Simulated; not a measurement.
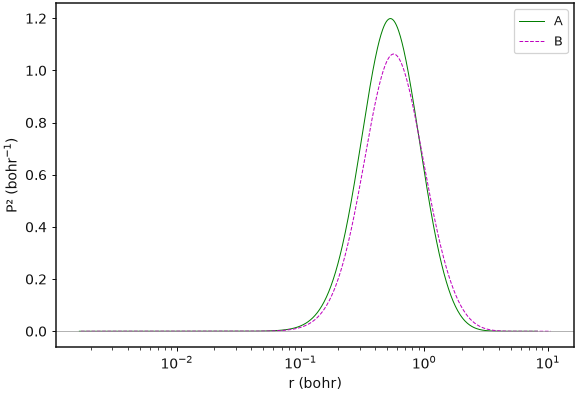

Two nuclei with the same 29 electrons, [Ar] 3d10 4s1 (high spin), were computed: Ga²⁺; Zn⁺. Computed with the in-house radial solver: scalar-relativistic Kohn-Sham, exchange-only LDA, spin-polarised, spherical densities, finite nucleus.

The plot shows P² of the 3d up orbital in both runs (large components where relativistic).

Which curve belongs to which run?

Answer. A is Ga²⁺ (⟨r⟩ = 0.807 bohr, eigenvalue −38.1 eV); B is Zn⁺ (⟨r⟩ = 0.912 bohr, eigenvalue −18.6 eV). The larger nuclear charge pulls the orbital in.

Timing: of two timed runs behind this, the shorter needed 2 s of wall time and the longer 2.6 s, on one thread (processor not recorded).
